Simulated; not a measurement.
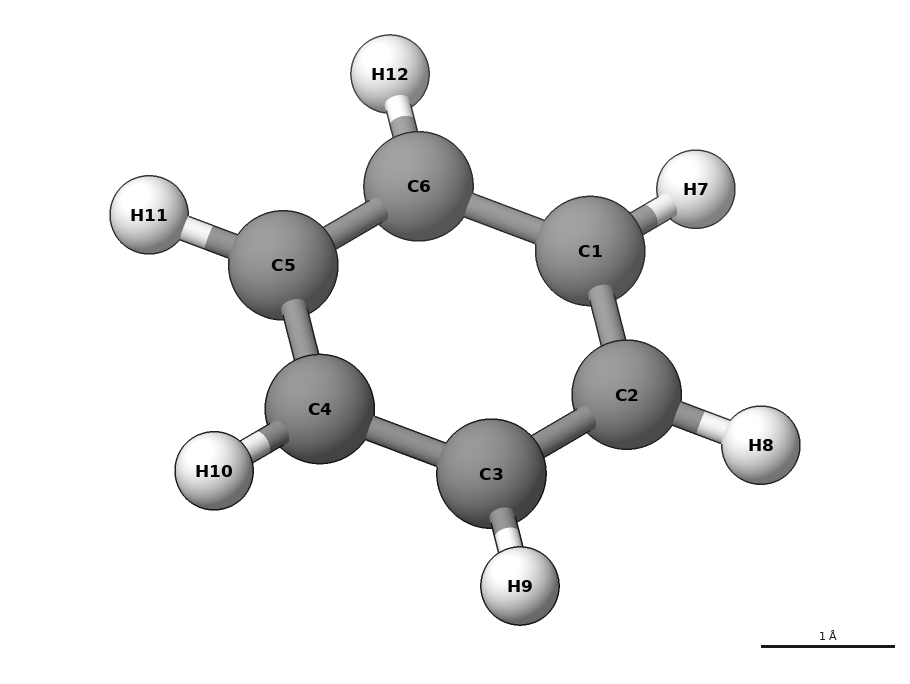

Orthographic view with a scale bar. The geometry was computed by an optimisation with PBE0-D4/def2-TZVP. No frequency run is at hand to confirm it as a minimum.

Reconstruct the coordinates (Å) as seen: x to the right, y up, z towards the viewer, origin at the mean of the atomic positions.

```xyz
12
C6H6
C    1.02   0.60  -0.73
C    1.30  -0.49   0.09
C    0.28  -1.08   0.82
C   -1.02  -0.60   0.73
C   -1.30   0.49  -0.09
C   -0.28   1.08  -0.82
H    1.82   1.06  -1.30
H    2.31  -0.87   0.17
H    0.49  -1.93   1.46
H   -1.82  -1.06   1.30
H   -2.31   0.87  -0.17
H   -0.49   1.93  -1.46
```

Time and hardware: the PBE0-D4/def2-TZVP relaxation behind this (12 atoms in its input) needed 7.5 s on one NVIDIA H100 GPU, with 2 threads of AMD EPYC 7R13. The host and GPU were shared, and the program was a development build.
